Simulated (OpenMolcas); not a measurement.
**Run report: Ti²⁺ complex, multiconfigurational calculation**

System: Ti²⁺ with 6 ligands (F; octahedron, 2.022 Å), embedded in LiF by model potentials and point charges, whose field is part of the energies.
Method: state-averaged SS-CASPT2, IPEA shift 0.25, imaginary shift 0.1 hartree, closed shells 3s 3p of the metal and the valence shells of the ligands correlated, active space 2 electrons in the shell 3d, basis ANO-RCC-VDZP on the metal and ANO-RCC-VDZP on the ligands, DKH2 scalar Hamiltonian, spin-orbit coupling by RASSI with atomic mean-field integrals (OpenMolcas).

## The input
```
&GATEWAY
Basis set
Ti.ANO-RCC-VDZP.
Ti1 0.0 0.0 0.0 Angstrom
End of basis
Basis set
F.ANO-RCC-VDZP.
L1 2.022000 0.000000 0.000000 Angstrom
L2 0.000000 2.022000 0.000000 Angstrom
L3 0.000000 0.000000 2.022000 Angstrom
End of basis
Basis set
Li.EMB-AIMP.Seijo.0s.0s.ECP.LiF.
PseudoCharge
* 67 symmetry-unique lattice sites within 7.6 angstrom
End of basis
Basis set
F.EMB-AIMP.Seijo.0s.0s.ECP.LiF.
PseudoCharge
* 55 symmetry-unique lattice sites within 7.6 angstrom
End of basis
Symmetry
XYZ
AngMom=0.0 0.0 0.0
AMFI
RICD
XField
973 Angstrom 0
* Evjen-weighted lattice charges
&SEWARD
&RASSCF
FileOrb=start.orb
Symmetry=1
Spin=3
nActEl=2 0 0
Inactive=18 21
Ras2=5 0
CIRoot=10 10 1
SDav=10
CIMx=300
Iter=150 100
PrWF=0.3
OrbListing=Nothing
MaxOrb=0
LevShft=1.0
>>> COPY $Project.JobIph JOB001
&RASSCF
FileOrb=start.orb
Symmetry=1
Spin=1
nActEl=2 0 0
Inactive=18 21
Ras2=5 0
CIRoot=15 15 1
SDav=15
CIMx=300
Iter=150 100
PrWF=0.3
OrbListing=Nothing
MaxOrb=0
LevShft=1.0
>>> COPY $Project.JobIph JOB002
&RASSI
NrOfJobIphs=2 10 15
1 2 3 4 5 6 7 8 9 10
1 2 3 4 5 6 7 8 9 10 11 12 13 14 15
IphNames
JOB001
JOB002
EJob
SpinOrbit
DIPRint=1.0
SOCoupling=1000.0
Subsets=2
Property=9
'ANGMOM' 1 'ANGMOM' 2 'ANGMOM' 3 'MLTPL  1' 1 'MLTPL  1' 2 'MLTPL  1' 3
'AMFI' 1 'AMFI' 2 'AMFI' 3
SOProperty=3
'ANGMOM' 1 'ANGMOM' 2 'ANGMOM' 3
>>> COPY JOB001 $Project.JobIph
&CASPT2
Multistate=10 1 2 3 4 5 6 7 8 9 10
NoMult
Frozen=5 6
IPEA=0.25
Imaginary=0.1
MaxIter=60
WThr=0.0 0.3 0.05
PrWF=0.5
NoMix
>>> COPY JOB002 $Project.JobIph
&CASPT2
Multistate=15 1 2 3 4 5 6 7 8 9 10 11 12 13 14 15
NoMult
Frozen=5 6
IPEA=0.25
Imaginary=0.1
MaxIter=60
WThr=0.0 0.3 0.05
PrWF=0.5
NoMix
```

The file start.orb holds starting orbitals from an earlier step. A driver script formed the levels outside the program, from RASSI's spin-orbit matrix and the CASPT2 energies (for multi-state variants, the effective Hamiltonian), averaged over the components of each term or state. The log and the time are those of the CASPT2 step.

Hardware: 1 thread of Arm Neoverse V1, 24 GiB of memory available, shared host.

Launched with:
```bash
OMP_NUM_THREADS=1 MOLCAS_MEM=2457 MOLCAS_PROJECT=a pymolcas a.inp > a.log  # once for each step of the input, in one work folder
```

## Output (extracts)
```
--- CASPT2 ---
Orbital specifications:
      -----------------------

      Symmetry species                           1   2
                                                ag  au
      Frozen orbitals                            5   6
      Inactive orbitals                         13  15
      Active orbitals                            5   0
      Secondary orbitals                        34  40
      Deleted orbitals                           0   0
      Number of basis functions                 57  61
Type of calculation                        SS-CASPT2
      Fock operator                              state-specific
      IPEA shift                                 0.25
      Real shift                                 0.00
      Imaginary shift                            0.10
      The input orbitals will be transformed to quasi-canonical
Reference energy:       -1453.0028885280
      E2 (Non-variational):      -1.4506267811
      Shift correction:          -0.0008064427
      E2 (Variational):          -1.4514332237
      Total energy:           -1454.4543217518
      Residual norm:              0.0000001210
      Reference weight:           0.75852
      Contributions to the CASPT2 correlation energy
      Active & Virtual Only:         -0.0057306604
      One Inactive Excited:          -0.1010584825
      Two Inactive Excited:          -1.3438376381
Reference energy:       -1453.0028885280
      E2 (Non-variational):      -1.4506886388
      Shift correction:          -0.0008067713
      E2 (Variational):          -1.4514954100
      Total energy:           -1454.4543839380
      Residual norm:              0.0000001247
      Reference weight:           0.75850
      Contributions to the CASPT2 correlation energy
      Active & Virtual Only:         -0.0057491663
      One Inactive Excited:          -0.1011025067
      Two Inactive Excited:          -1.3438369657
::    CASPT2 Root  1     Total energy:  -1454.45432175
::    CASPT2 Root  2     Total energy:  -1454.45438394
::    CASPT2 Root  3     Total energy:  -1454.45438118
::    CASPT2 Root  4     Total energy:  -1454.36919277
::    CASPT2 Root  5     Total energy:  -1454.36916112
::    CASPT2 Root  6     Total energy:  -1454.36924102
::    CASPT2 Root  7     Total energy:  -1454.32922428
::    CASPT2 Root  8     Total energy:  -1454.32928165
::    CASPT2 Root  9     Total energy:  -1454.32923480
::    CASPT2 Root 10     Total energy:  -1454.27672976
--- CASPT2 ---
Orbital specifications:
      -----------------------

      Symmetry species                           1   2
                                                ag  au
      Frozen orbitals                            5   6
      Inactive orbitals                         13  15
      Active orbitals                            5   0
      Secondary orbitals                        34  40
      Deleted orbitals                           0   0
      Number of basis functions                 57  61
Type of calculation                        SS-CASPT2
      Fock operator                              state-specific
      IPEA shift                                 0.25
      Real shift                                 0.00
      Imaginary shift                            0.10
      The input orbitals will be transformed to quasi-canonical
Reference energy:       -1452.9497447561
      E2 (Non-variational):      -1.4612527971
      Shift correction:          -0.0008262180
      E2 (Variational):          -1.4620790151
      Total energy:           -1454.4118237712
      Residual norm:              0.0000008335
      Reference weight:           0.75622
      Contributions to the CASPT2 correlation energy
      Active & Virtual Only:         -0.0101535131
      One Inactive Excited:          -0.1030462357
      Two Inactive Excited:          -1.3480530483
Reference energy:       -1452.9497447557
      E2 (Non-variational):      -1.4611995486
      Shift correction:          -0.0008269582
      E2 (Variational):          -1.4620265069
      Total energy:           -1454.4117712626
      Residual norm:              0.0000008281
      Reference weight:           0.75622
      Contributions to the CASPT2 correlation energy
      Active & Virtual Only:         -0.0101682277
      One Inactive Excited:          -0.1029728854
      Two Inactive Excited:          -1.3480584356
::    CASPT2 Root  1     Total energy:  -1454.41182377
::    CASPT2 Root  2     Total energy:  -1454.41177126
::    CASPT2 Root  3     Total energy:  -1454.41177057
::    CASPT2 Root  4     Total energy:  -1454.41038102
::    CASPT2 Root  5     Total energy:  -1454.41038105
::    CASPT2 Root  6     Total energy:  -1454.36147043
::    CASPT2 Root  7     Total energy:  -1454.31888918
::    CASPT2 Root  8     Total energy:  -1454.31889123
::    CASPT2 Root  9     Total energy:  -1454.31889213
::    CASPT2 Root 10     Total energy:  -1454.30596270
::    CASPT2 Root 11     Total energy:  -1454.30588557
::    CASPT2 Root 12     Total energy:  -1454.30585280
::    CASPT2 Root 13     Total energy:  -1454.22365967
::    CASPT2 Root 14     Total energy:  -1454.22366149
::    CASPT2 Root 15     Total energy:  -1454.16377847
```

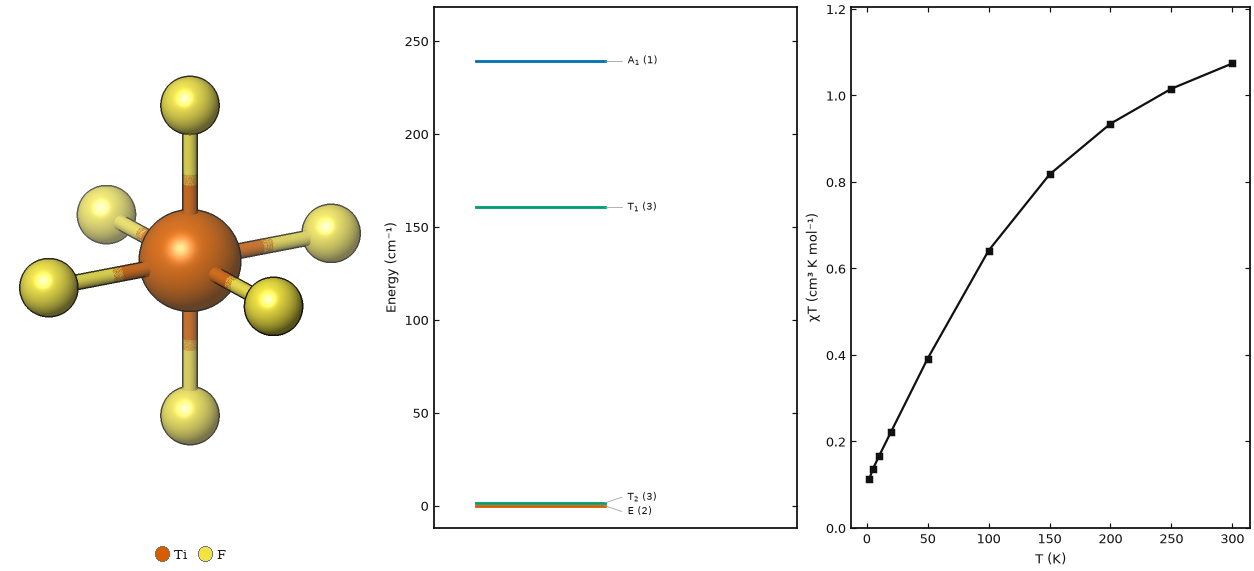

*Ti²⁺ (3d²) as a dopant in LiF, a cluster with its 6 nearest F⁻ at 2.022 Å (octahedron) embedded in model potentials and point charges; the geometry was set, not optimised, and its levels and susceptibility. Labels give the representation in O, Td, D4 or D3 as the site allows (double group for half-integer spin) where it could be assigned and, in brackets, the degeneracy; spin-free states, where drawn, share the zero of the spin-orbit levels. Powder susceptibility by Van Vleck's formula.*

The ground level is E, doubly degenerate, 100 % from states of spin multiplicity 3. Its principal g values are all close to zero. The next level lies at 1.4 cm⁻¹ (T₂). χT is 0.112 cm³ K mol⁻¹ at 2 K and 1.07 at 300 K, an effective moment of 2.93 μB.

## Key numbers

| quantity | value |
| --- | --- |
| outcome | converged |
| energy of the lowest spin-free term | −1454.45436 hartree |
| energy of the lowest spin-orbit level | −1454.45474 hartree |
| CASPT2 correlation energy | −1.4515 hartree |
| largest spread among components of a term | 24.1 cm⁻¹ |
| lowest reference weight | 0.753 |
| wall time | 42 s |
| peak memory | 0.18 GiB |

## Remarks

To bear in mind: the geometry is set by hand, with no relaxation.
